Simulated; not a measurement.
**Nudged elastic band of SiNH6ClOF2**

- system: SiNH6ClOF2
- method: RKS PBE0/6-31G*

One setting was made poor on purpose. It belongs to a series of runs on one base structure; here: band between the two ends. Figures and captions count atoms from 1; the log counts them from 0 in places.

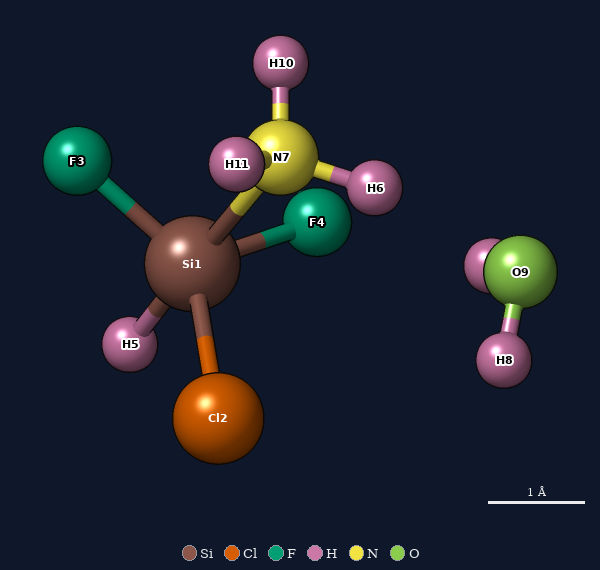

Figure 1. The input geometry (ball-and-stick view, seen at a tilt; atoms are numbered from 1 in the order of the input).

### Input file
```yaml
crystal:
  periodic: [false, false, false]
  atoms:
    - { symbol: Si, position_ang: [-0.536646, 0.927343, -0.824552] }
    - { symbol: Cl, position_ang: [1.557073, 0.892823, -1.21794] }
    - { symbol: F, position_ang: [-1.609243, 0.389035, -1.918221] }
    - { symbol: F, position_ang: [-0.992984, 0.998918, 0.750877] }
    - { symbol: H, position_ang: [-0.670666, 2.374963, -1.114464] }
    - { symbol: H, position_ang: [0.278804, -1.134934, 0.437819] }
    - { symbol: "N", position_ang: [-0.308632, -1.038255, -0.410286] }
    - { symbol: H, position_ang: [1.872177, -0.06533, 1.660266] }
    - { symbol: O, position_ang: [1.082572, -0.520405, 1.985744] }
    - { symbol: H, position_ang: [-1.21664, -1.463401, -0.226174] }
    - { symbol: H, position_ang: [0.123417, -1.546237, -1.179567] }
    - { symbol: H, position_ang: [0.420771, 0.18558, 2.056497] }
basis:
  gaussian: { orbitals: "6-31G*" }
hamiltonian:
  xc: pbe0
neb:
  order_check: false
  images: 3
  f_tol: 0.03
  max_iterations: 60
  climbing: false
  final_atoms:
    - { symbol: Si, position_ang: [-1.32059864, 0.72484385, -0.81655142] }
    - { symbol: Cl, position_ang: [2.84999917, 0.20567604, -0.44191736] }
    - { symbol: F, position_ang: [-2.3455491, 0.64365865, -2.03976466] }
    - { symbol: F, position_ang: [-2.2143278, 1.03549597, 0.47150176] }
    - { symbol: H, position_ang: [-0.33588861, 1.79421434, -1.03914709] }
    - { symbol: H, position_ang: [0.35368317, -0.68539311, 1.17025271] }
    - { symbol: "N", position_ang: [-0.49367242, -0.75919573, -0.5280531] }
    - { symbol: H, position_ang: [2.17468528, -0.10930162, 0.68500744] }
    - { symbol: O, position_ang: [1.10915856, -0.55599501, 1.79297525] }
    - { symbol: H, position_ang: [-1.02250799, -1.62423179, -0.57943109] }
    - { symbol: H, position_ang: [0.38528629, -0.85697744, -1.03389485] }
    - { symbol: H, position_ang: [0.8597351, 0.18730585, 2.35902142] }
  initial_path:
    images:
      - { positions_ang: [[-0.536646, 0.927343, -0.824552], [1.557073, 0.892823, -1.21794], [-1.609243, 0.389035, -1.918221], [-0.992984, 0.998918, 0.750877], [-0.670666, 2.374963, -1.114464], [0.278804, -1.134934, 0.437819], [-0.308632, -1.038255, -0.410286], [1.872177, -0.06533, 1.660266], [1.082572, -0.520405, 1.985744], [-1.21664, -1.463401, -0.226174], [0.123417, -1.546237, -1.179567], [0.420771, 0.18558, 2.056497]] }
      - { positions_ang: [[-0.66031084, 0.93360369, -0.9080869], [1.60412309, 1.04761265, -0.87979446], [-0.97566318, 0.52185759, -2.20592791], [-1.67735051, 0.81960943, -0.2354216], [-0.78404996, 2.28217258, -0.70803923], [0.36387931, -1.03957559, 0.67416563], [-0.44741975, -0.96211602, -0.17346525], [1.88809716, -0.01767682, 1.19723271], [1.30582712, -0.67723257, 1.78551148], [-1.34086319, -1.26995475, 0.14885564], [-0.15161287, -1.57329771, -0.90707231], [0.87534663, -0.06490248, 2.21204121]] }
      - { positions_ang: [[-0.78397568, 0.93986437, -0.9916218], [1.65117317, 1.20240231, -0.54164893], [-0.34208337, 0.65468019, -2.49363483], [-2.36171702, 0.64030085, -1.2217202], [-0.89743392, 2.18938216, -0.30161446], [0.44895462, -0.94421718, 0.91051227], [-0.58620749, -0.88597704, 0.0633555], [1.90401732, 0.02997636, 0.73419943], [1.52908224, -0.83406014, 1.58527895], [-1.46508637, -1.07650849, 0.52388529], [-0.42664275, -1.60035842, -0.63457763], [1.32992225, -0.31538496, 2.36758541]] }
      - { positions_ang: [[-1.05228716, 0.83235411, -0.90408661], [2.25058617, 0.70403917, -0.49178315], [-1.34381623, 0.64916942, -2.26669974], [-2.28802241, 0.83789841, -0.37510922], [-0.61666127, 1.99179825, -0.67038078], [0.40131889, -0.81480515, 1.04038249], [-0.53993996, -0.82258639, -0.2323488], [2.0393513, -0.03966263, 0.70960343], [1.3191204, -0.69502757, 1.6891271], [-1.24379718, -1.35037014, -0.0277729], [-0.02067823, -1.22866793, -0.83423624], [1.09482867, -0.06403956, 2.36330342]] }
      - { positions_ang: [[-1.32059864, 0.72484385, -0.81655142], [2.84999917, 0.20567604, -0.44191736], [-2.3455491, 0.64365865, -2.03976466], [-2.2143278, 1.03549597, 0.47150176], [-0.33588861, 1.79421434, -1.03914709], [0.35368317, -0.68539311, 1.17025271], [-0.49367242, -0.75919573, -0.5280531], [2.17468528, -0.10930162, 0.68500744], [1.10915856, -0.55599501, 1.79297525], [-1.02250799, -1.62423179, -0.57943109], [0.38528629, -0.85697744, -1.03389485], [0.8597351, 0.18730585, 2.35902142]] }
```

Machine: 2 threads of AMD EPYC (Zen 3), 16 GiB of memory available, shared host.

Run as:
```bash
dft run input.yaml --threads 2 --pin off --max-ram 3072MiB --backend cpu --events-out ev --progress --plain --runs-dir out
```

### The program's output
```
Engine: dft, x86_64-unknown-linux-gnu
Functional definition: PBE0
  parameter a = 0.25
  parameter kappa = 0.804
  parameter beta = 0.06672455060314922
  exchange = (1 - a)*pbe_x(kappa = kappa, mu = beta*pi^2/3) + a*exact_x
  correlation = pbe_c(beta = beta)
1135 factors; integrals over basis functions are off by at most 5.2e-4 eV
mean field evaluation 1: about -29449.0938 eV, gradient 6.5e1 eV
mean field evaluation 2: about -29444.9133 eV, gradient 8.2e1 eV
mean field evaluation 4: about -29456.1351 eV, gradient 2.2e0 eV
mean field evaluation 8: about -29456.1785 eV, gradient 1.2e-1 eV
mean field evaluation 16: about -29456.1786 eV, gradient 2.6e-5 eV
mean field -29456.17857453 eV, -1082.4945964991 hartree, gradient 2.6e-5 eV, S^2 0.000000; 0 other end points of the search recorded, 0 dependent functions left out
the calculation of the forces begins
reference -29456.17860029 eV, -1082.4945974458 hartree; 35, 35 occupied and 75, 75 virtual orbitals, 1135 factors
1133 factors; integrals over basis functions are off by at most 6.1e-4 eV
mean field evaluation 32: about -29455.5857 eV, gradient 7.1e-5 eV
mean field -29455.58565500 eV, -1082.4728071080 hartree, gradient 7.2e-5 eV, S^2 0.000000; 0 other end points of the search recorded, 0 dependent functions left out
[... from here on the field's lines of each further geometry are left out, up to the last ...]
NEB iter   1: max|band force component| = 3.815e1 eV/Å  barrier→ = 9.1460 eV  barrier← = 8.5531 eV  Δτ_max = 0.2000 Å  (132 SCF iters)
NEB iter   2: max|band force component| = 1.294e1 eV/Å  barrier→ = 2.3489 eV  barrier← = 1.7560 eV  Δτ_max = 0.1950 Å  (88 SCF iters)
NEB iter   3: max|band force component| = 6.012e0 eV/Å  barrier→ = 0.9307 eV  barrier← = 0.3378 eV  Δτ_max = 0.2000 Å  (84 SCF iters)
NEB iter   4: max|band force component| = 1.919e0 eV/Å  barrier→ = 0.7459 eV  barrier← = 0.1529 eV  Δτ_max = 0.2000 Å  (87 SCF iters)
NEB iter   5: max|band force component| = 2.261e0 eV/Å  barrier→ = 0.6647 eV  barrier← = 0.0718 eV  Δτ_max = 0.1009 Å  (83 SCF iters)
NEB iter   6: max|band force component| = 7.280e-1 eV/Å  barrier→ = 0.6353 eV  barrier← = 0.0424 eV  Δτ_max = 0.1986 Å  (85 SCF iters)
NEB iter   7: max|band force component| = 7.754e-1 eV/Å  barrier→ = 0.6210 eV  barrier← = 0.0281 eV  Δτ_max = 0.1006 Å  (83 SCF iters)
NEB iter   8: max|band force component| = 3.369e-1 eV/Å  barrier→ = 0.6138 eV  barrier← = 0.0209 eV  Δτ_max = 0.1986 Å  (84 SCF iters)
NEB iter   9: max|band force component| = 4.748e-1 eV/Å  barrier→ = 0.6097 eV  barrier← = 0.0168 eV  Δτ_max = 0.0940 Å  (83 SCF iters)
NEB iter  10: max|band force component| = 6.032e-1 eV/Å  barrier→ = 0.6074 eV  barrier← = 0.0144 eV  Δτ_max = 0.0469 Å  (85 SCF iters)
NEB iter  11: max|band force component| = 4.024e-1 eV/Å  barrier→ = 0.6056 eV  barrier← = 0.0127 eV  Δτ_max = 0.0473 Å  (85 SCF iters)
NEB iter  12: max|band force component| = 2.936e-1 eV/Å  barrier→ = 0.6047 eV  barrier← = 0.0118 eV  Δτ_max = 0.0470 Å  (86 SCF iters)
NEB iter  13: max|band force component| = 1.879e-1 eV/Å  barrier→ = 0.6042 eV  barrier← = 0.0113 eV  Δτ_max = 0.0399 Å  (80 SCF iters)
NEB iter  14: max|band force component| = 1.990e-1 eV/Å  barrier→ = 0.6036 eV  barrier← = 0.0106 eV  Δτ_max = 0.0169 Å  (86 SCF iters)
NEB iter  15: max|band force component| = 8.102e-2 eV/Å  barrier→ = 0.6034 eV  barrier← = 0.0105 eV  Δτ_max = 0.0111 Å  (68 SCF iters)
the calculation of the forces begins
reference -29455.60460228 eV, -1082.4735034080 hartree; 35, 35 occupied and 75, 75 virtual orbitals, 1135 factors
1135 factors; integrals over basis functions are off by at most 6.6e-4 eV
mean field -29455.57522909 eV, -1082.4724239632 hartree, gradient 1.7e-5 eV, S^2 0.000000; 1 other end points of the search recorded, 0 dependent functions left out
the calculation of the forces begins
reference -29455.57525770 eV, -1082.4724250144 hartree; 35, 35 occupied and 75, 75 virtual orbitals, 1135 factors
NEB iter  16: max|band force component| = 2.730e-2 eV/Å  barrier→ = 0.6033 eV  barrier← = 0.0104 eV  Δτ_max = 0.0000 Å  (149 SCF iters)
```

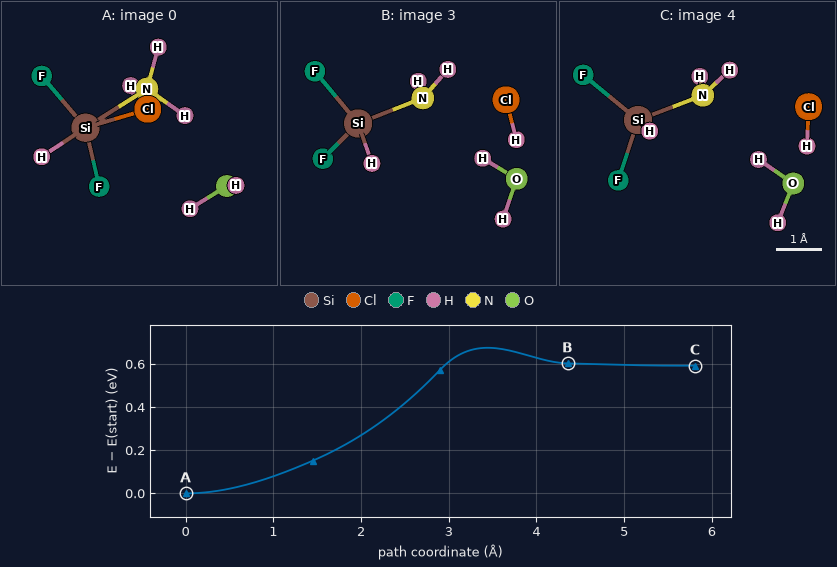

Figure 2. Images of the last band (counted from 0; ball-and-stick, seen at a tilt) above the energy along the path; the line is a cubic interpolation that uses the forces. The highest image is number 3, 0.603 eV above the start and 0.010 eV above the end; the end lies 0.593 eV above the start. The path is 5.81 Å long. The band converged in 16 iterations.

```
Total energy: -29455.57525770 eV, -1082.4724250144 hartree
Atom 0 at    -1.239667     0.714922    -0.827931 Å, force    -0.006522     0.003809     0.000979 eV/Å
Atom 1 at     2.692442     0.201701    -0.611886 Å, force     0.004601     0.000087     0.003098 eV/Å
Atom 2 at    -1.507639     0.881893    -2.392880 Å, force    -0.006675    -0.004897     0.000631 eV/Å
Atom 3 at    -2.660773     0.783497    -0.101927 Å, force     0.004493     0.005459     0.004536 eV/Å
Atom 4 at    -0.370323     1.809616    -0.373165 Å, force     0.002030    -0.000616    -0.006715 eV/Å
Atom 5 at     0.361317    -0.644480     1.251660 Å, force    -0.001568    -0.001023    -0.000123 eV/Å
Atom 6 at    -0.579115    -0.818393    -0.390116 Å, force     0.001719    -0.001578     0.000864 eV/Å
Atom 7 at     2.127669    -0.072389     0.583630 Å, force    -0.000598    -0.001709     0.002372 eV/Å
Atom 8 at     1.165270    -0.478410     1.801250 Å, force     0.000618    -0.000164    -0.000363 eV/Å
Atom 9 at    -1.227881    -1.599922    -0.397258 Å, force     0.004102    -0.001981    -0.002746 eV/Å
Atom 10 at     0.275510    -1.077214    -0.880145 Å, force     0.001302     0.003426    -0.004220 eV/Å
Atom 11 at     0.963193     0.299279     2.338767 Å, force    -0.003501    -0.000812     0.001688 eV/Å
Dipole moment:    -0.468047    -0.165482     0.377714 e Å
this run last wrote the band of iteration 16 to [file]
```

### The last band as extended XYZ (Å, eV, eV/Å)
```
12
Properties=species:S:1:pos:R:3:forces:R:3 image=0 energy=-29456.17858
Si   -0.5366    0.9273   -0.8246    0.0018  -0.0027   0.0008
Cl    1.5571    0.8928   -1.2179   -0.0002  -0.0001  -0.0026
F    -1.6092    0.3890   -1.9182    0.0008  -0.0009  -0.0002
F    -0.9930    0.9989    0.7509    0.0004  -0.0002   0.0002
H    -0.6707    2.3750   -1.1145   -0.0012   0.0035   0.0002
H     0.2788   -1.1349    0.4378    0.0020  -0.0021   0.0021
N    -0.3086   -1.0383   -0.4103   -0.0015   0.0052  -0.0008
H     1.8722   -0.0653    1.6603   -0.0009   0.0002   0.0009
O     1.0826   -0.5204    1.9857   -0.0023   0.0010   0.0000
H    -1.2166   -1.4634   -0.2262   -0.0012  -0.0015   0.0004
H     0.1234   -1.5462   -1.1796    0.0005  -0.0014  -0.0014
H     0.4208    0.1856    2.0565    0.0018  -0.0011   0.0003
12
Properties=species:S:1:pos:R:3:forces:R:3 image=1 energy=-29456.02647
Si   -0.6296    0.9065   -0.8509    0.0394   0.0193  -0.0063
Cl    1.5713    0.8455   -0.9483   -0.0594   0.0607   0.0151
F    -1.2317    0.4838   -2.2834   -0.0151  -0.0401   0.0070
F    -1.7750    0.8502    0.3168    0.0954   0.0199   0.0776
H    -0.5600    2.3829   -0.8692   -0.0297   0.0604  -0.1014
H     0.0611   -1.0135    0.5923   -0.0057  -0.0315  -0.0285
N    -0.4083   -0.9925   -0.3344    0.0147  -0.0259  -0.0090
H     1.8613   -0.1093    1.2582   -0.0013  -0.0066   0.0401
O     1.2672   -0.5524    1.8880    0.0091  -0.0025   0.0202
H    -1.3152   -1.4511   -0.2581   -0.0075   0.0128  -0.0156
H     0.1762   -1.5065   -0.9909   -0.0164  -0.0397  -0.0228
H     0.9827    0.1566    2.4800   -0.0236  -0.0268   0.0236
12
Properties=species:S:1:pos:R:3:forces:R:3 image=2 energy=-29455.60458
Si   -0.8563    0.8151   -0.8278    0.1573   0.0290   0.0493
Cl    1.9549    0.4517   -0.9252   -0.3462   0.1340  -0.1907
F    -1.0084    0.7952   -2.4080    0.1567  -0.0713   0.0152
F    -2.3780    0.7800   -0.2870    0.1072  -0.0230  -0.0394
H    -0.2778    1.9963   -0.2057    0.0186   0.0745   0.0718
H     0.0208   -0.8106    0.7248   -0.1284  -0.0711  -0.2424
N    -0.4568   -0.8860   -0.2437    0.0572  -0.0437   0.0656
H     1.7791   -0.1563    1.0758   -0.1366   0.0024   0.1778
O     1.1813   -0.4939    1.8001    0.0395  -0.0152  -0.0158
H    -1.2683   -1.5078   -0.2296   -0.0155   0.0347   0.1067
H     0.2898   -1.2507   -0.8478    0.0152  -0.0611   0.0121
H     1.0197    0.2671    2.3741    0.0750   0.0107  -0.0102
12
Properties=species:S:1:pos:R:3:forces:R:3 image=3 energy=-29455.57523
Si   -1.2397    0.7149   -0.8279   -0.0065   0.0038   0.0010
Cl    2.6924    0.2017   -0.6119    0.0046   0.0001   0.0031
F    -1.5076    0.8819   -2.3929   -0.0067  -0.0049   0.0006
F    -2.6608    0.7835   -0.1019    0.0045   0.0055   0.0045
H    -0.3703    1.8096   -0.3732    0.0020  -0.0006  -0.0067
H     0.3613   -0.6445    1.2517   -0.0016  -0.0010  -0.0001
N    -0.5791   -0.8184   -0.3901    0.0017  -0.0016   0.0009
H     2.1277   -0.0724    0.5836   -0.0006  -0.0017   0.0024
O     1.1653   -0.4784    1.8013    0.0006  -0.0002  -0.0004
H    -1.2279   -1.5999   -0.3973    0.0041  -0.0020  -0.0027
H     0.2755   -1.0772   -0.8801    0.0013   0.0034  -0.0042
H     0.9632    0.2993    2.3388   -0.0035  -0.0008   0.0017
12
Properties=species:S:1:pos:R:3:forces:R:3 image=4 energy=-29455.58565
Si   -1.3206    0.7248   -0.8166   -0.0090   0.0135  -0.0064
Cl    2.8500    0.2057   -0.4419   -0.0035  -0.0015   0.0061
F    -2.3455    0.6437   -2.0398    0.0097   0.0021   0.0130
F    -2.2143    1.0355    0.4715    0.0110  -0.0040  -0.0107
H    -0.3359    1.7942   -1.0391   -0.0111  -0.0121   0.0016
H     0.3537   -0.6854    1.1703    0.0022   0.0013   0.0041
N    -0.4937   -0.7592   -0.5281    0.0029  -0.0012   0.0024
H     2.1747   -0.1093    0.6850    0.0036   0.0028  -0.0058
O     1.1092   -0.5560    1.7930   -0.0053   0.0043   0.0013
H    -1.0225   -1.6242   -0.5794   -0.0010   0.0009  -0.0009
H     0.3853   -0.8570   -1.0339   -0.0008  -0.0001  -0.0003
H     0.8597    0.1873    2.3590    0.0013  -0.0061  -0.0044
```

### Results in brief

```csv
quantity,value
outcome,converged
"highest image above the start",0.603 eV
"highest image above the end",0.010 eV
wall time,2.2 min (CPU time 4.2 min)
peak memory,0.29 GiB
```

### Remarks

A deliberately poor setting: few images. Whether the highest image is a saddle point, and of what order, was not checked.
